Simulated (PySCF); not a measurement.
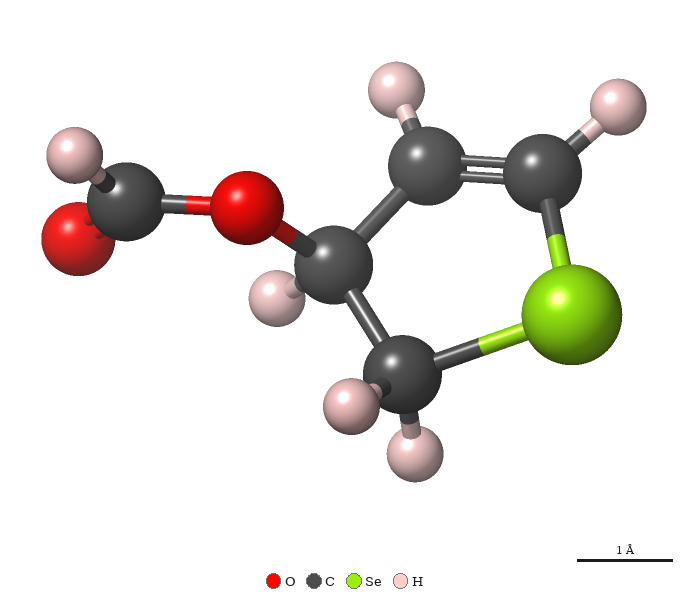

The picture shows a molecular structure as a ball-and-stick model. Multiple sticks mark multiple bonds (one Kekulé form).

The computed structure is the end point of a GFN2-xTB optimisation. No frequency run is at hand to confirm it as a minimum.

> Give the formula.

C5H6O2Se, 14 atoms: 5 carbon, 6 hydrogen, 2 oxygen and 1 selenium.

> Count the bonded pairs by element.

6 C–H, 3 C–O, 3 C–C, 2 C–Se.

> Name functional groups in it.

Among them: ester, alkene.

More results for the same structure follow; atom numbers are the same in all pictures, views and colours differ.

### Shape

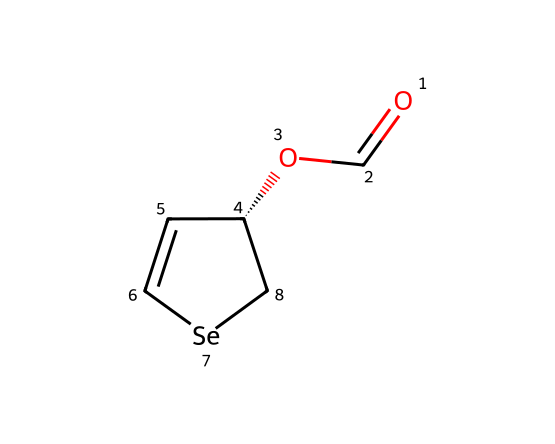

Skeletal drawing with numbered atoms; wedges and dashes mark any stereocentres. The configuration is that of a computed structure (GFN2-xTB).

> What are the Cahn–Ingold–Prelog descriptors?

C4: S.

### NMR shielding

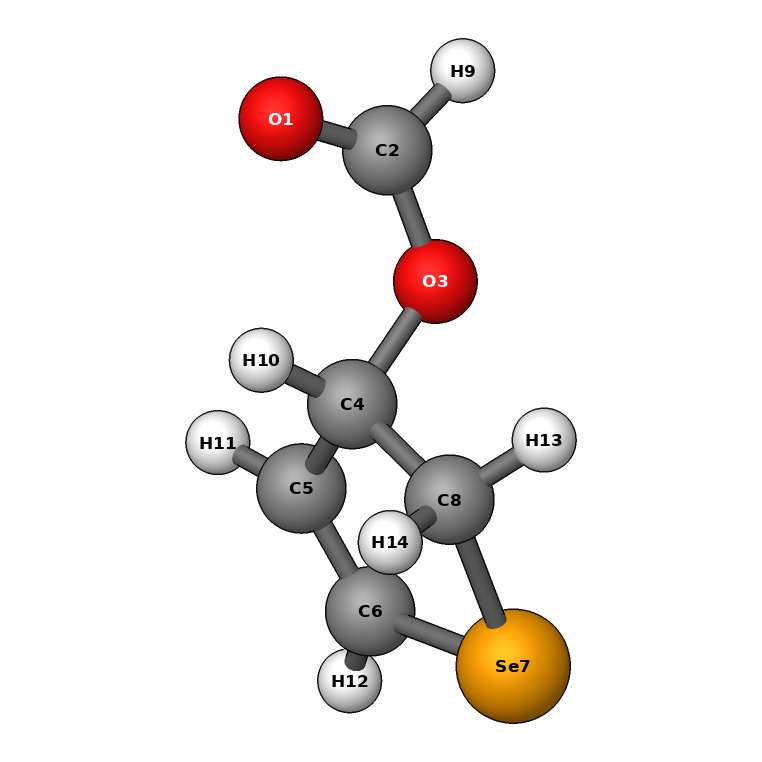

No frequency run is at hand to confirm it as a minimum. Properties computed with GIAO PBE0/pcSseg-1 NMR shielding, non-relativistic, gas phase (PySCF 2.14.0). Principal shieldings σ11 ≤ σ22 ≤ σ33, span Ω = σ33 − σ11, skew κ = 3(σiso − σ22)/Ω.

> Which O atom has the most anisotropic shielding?

O1, with a span of 686 ppm.

Give the shielding tensors of the O atoms.

| atom | σ11 | σ22 | σ33 | σiso | Ω | κ |
| --- | --- | --- | --- | --- | --- | --- |
| O1 | −377.9 | −205.5 | 307.9 | −91.8 | 685.8 | 0.50 |
| O3 | −107.3 | 159.1 | 201.1 | 84.3 | 308.4 | −0.73 |

Shieldings and span in ppm.

### Charges

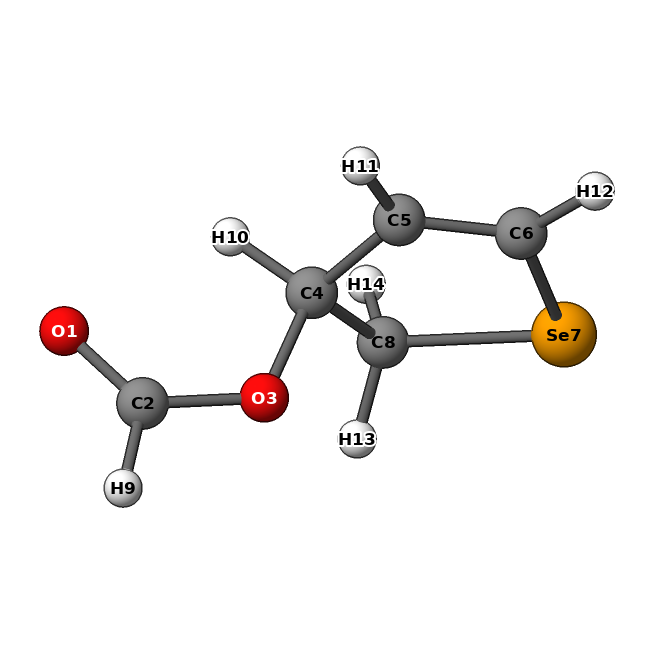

The questions are on Hirshfeld charges. No frequency run is at hand to confirm it as a minimum. Properties computed with PBE0/pcSseg-1, gas phase (PySCF 2.14.0).

> Which atom carries the highest charge (most positive or least negative)?

C2 (0.18 e).

> And the lowest?

O1 (−0.26 e).

Give the Hirshfeld charges atom by atom.

```json
{"atom": "O1", "value (e)": "−0.26"}
{"atom": "C2", "value (e)": "0.18"}
{"atom": "O3", "value (e)": "−0.10"}
{"atom": "C4", "value (e)": "0.05"}
{"atom": "C5", "value (e)": "−0.08"}
{"atom": "C6", "value (e)": "−0.07"}
{"atom": "Se7", "value (e)": "0.06"}
{"atom": "C8", "value (e)": "−0.09"}
{"atom": "H9", "value (e)": "0.06"}
{"atom": "H10", "value (e)": "0.04"}
{"atom": "H11", "value (e)": "0.05"}
{"atom": "H12", "value (e)": "0.06"}
{"atom": "H13", "value (e)": "0.05"}
{"atom": "H14", "value (e)": "0.05"}
```

### Dipole moment

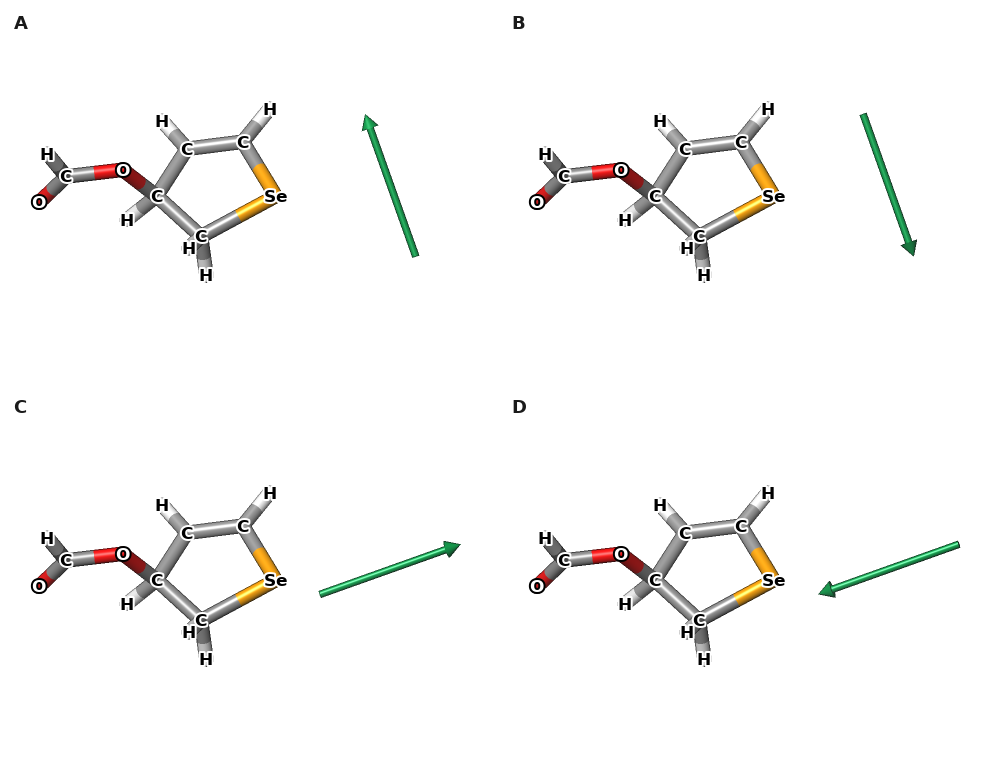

The same molecule four times, each with an arrow. No frequency run is at hand to confirm it as a minimum. Method: PBE0/pcSseg-1, gas phase (PySCF 2.14.0).

> Which arrow points along the dipole moment, from the negative to the positive end?

C. The dipole moment is 1.11 D.

The geometry is semi-empirical. Around Se such bond lengths and angles can be off by a tenth of an ångström or more and by several degrees, and values that hang on the shape move with them.

Cost: the PBE0/pcSseg-1 NMR shielding run behind this (14 atoms in its input) took 42 s on one thread (processor not recorded).
